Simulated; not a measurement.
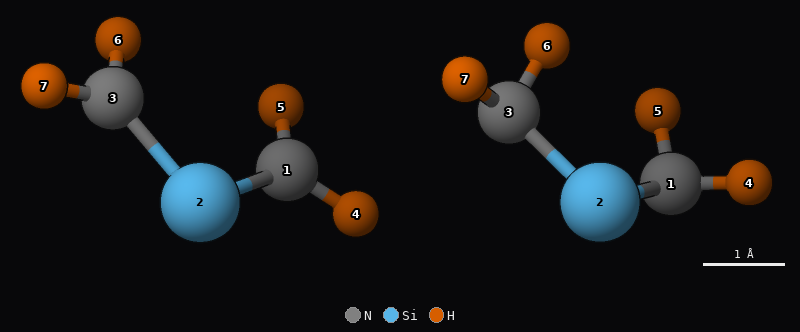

Two geometries of SiN$_{2}$H$_{4}$, drawn at one scale. One is the start of a relaxation, the other its converged end. The picture is a ball-and-stick view, seen from a free direction.

These are results of an electronic-structure code, RKS PBE0-D4/STO-3G, not measurements. Settings: no spin polarisation; force threshold 0.015 eV/Å; at most 40 steps.

Q: Which one is relaxed?

A: The left one is the relaxed one. The run was meant to prepare an end point of a later path (inversion) calculation, from a guessed geometry; whether the relaxed structure still is that end point isn't judged here. The energy falls by 27.7 kcal/mol in 7 geometry steps. Largest force component: 6 eV/Å at the start, 0.011 eV/Å at the end. The atom that moves furthest after the best rigid fit is H4 (0.47 Å). By element the largest moves are H 0.47 Å, N 0.31 Å, Si 0.06 Å. Some distances before and after: N1–Si2 1.628 → 1.720 Å, Si2–N3 1.664 → 1.720 Å, N1–H4 0.989 → 1.033 Å, N3–H7 1.066 → 1.033 Å. Bond angles that change, for instance: Si2–N3–H6 109.9° → 127.6°, Si2–N1–H5 111.8° → 127.6°, Si2–N3–H7 112.4° → 122.6°.

Limits of the set-up: STO-3G is a minimal basis, so the numbers are rough.

Timing: the PBE0-D4/STO-3G relaxation behind this (7 atoms in its input) needed 8.1 s of wall time on one thread of Intel Xeon at 2.7 GHz, with a peak memory of 0.11 GiB. The command was `dft run input.yaml --threads 1 --pin off --max-ram 2048MiB --backend cpu --events-out ev --progress --plain --runs-dir out`. The host was shared, and the program was a development build.
